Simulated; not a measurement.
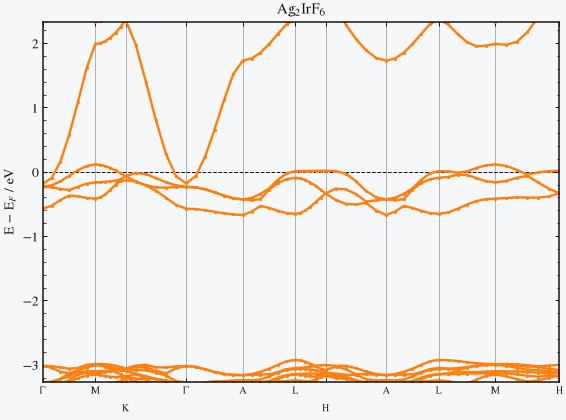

Band structure. Energies are counted from the Fermi level. The path runs straight from each named point to the next. The path has few k points, so lines between them are rough.

Which Bravais lattice do the labels of the path belong to?

Answer. A hexagonal (primitive) lattice: the path Γ–M–K–Γ–A–L–H–A–L–M–H runs through the special points of its Brillouin zone.

System: Ag2IrF6, space group P-3m1 (No. 164), 9 atoms in the cell.

Method: DFT with PBE, PAW plane waves, no spin polarisation, 8×8×8 k mesh, 420 eV cutoff, Fermi-Dirac smearing of 0.1 eV.

Is there a gap at the Fermi level?

Answer. A metal: bands cross the Fermi level along this path.

The structure was built from a prototype or by substitution, so it need not be a known phase. The electron count is odd and the run has no spin polarisation, so a magnetic state may lie lower. The atoms aren't at rest in this cell (largest force 11.5 eV/Å), so the relaxed material can differ. The cell is at 74 GPa in this functional. Spin-orbit coupling is left out, which matters for Ir.

Cost: the run behind this (9 atoms in its input) needed 99 s on one thread (processor not recorded). The program was a development build.
